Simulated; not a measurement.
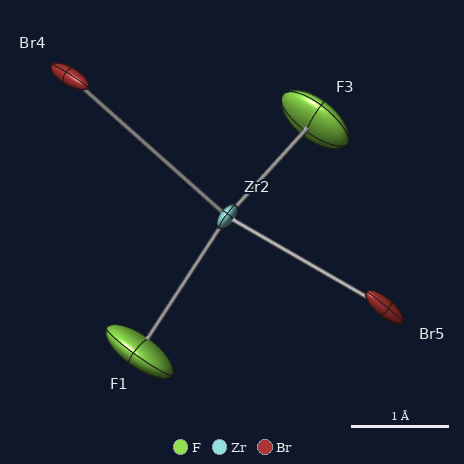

Displacement ellipsoids at the 50 % level, enlarged 2 times, from the internal vibrations of the free molecule (harmonic, no overall translation or rotation; no half-axis is drawn under 0.075 Å). Charge 0, singlet. Vibrations computed with RKS PBE0-D4/def2-TZVP, core potentials on Zr. Temperature: 298 K.

Give the displacement parameters, one line for each set of equivalent atoms.

```
    atom  U_eq (Å²)   rms amplitudes (Å)
  F1, F3     0.0122  0.054, 0.124, 0.136
     Zr2     0.0021  0.026, 0.048, 0.059
Br4, Br5     0.0032  0.031, 0.035, 0.086
```

A run of the PBE0-D4/def2-TZVP vibrational analysis behind this (5 atoms in its input) needed 3.4 min on 4 threads of Intel Xeon at 2.5 GHz. The host was shared, so the time is rough. The program was a development build.
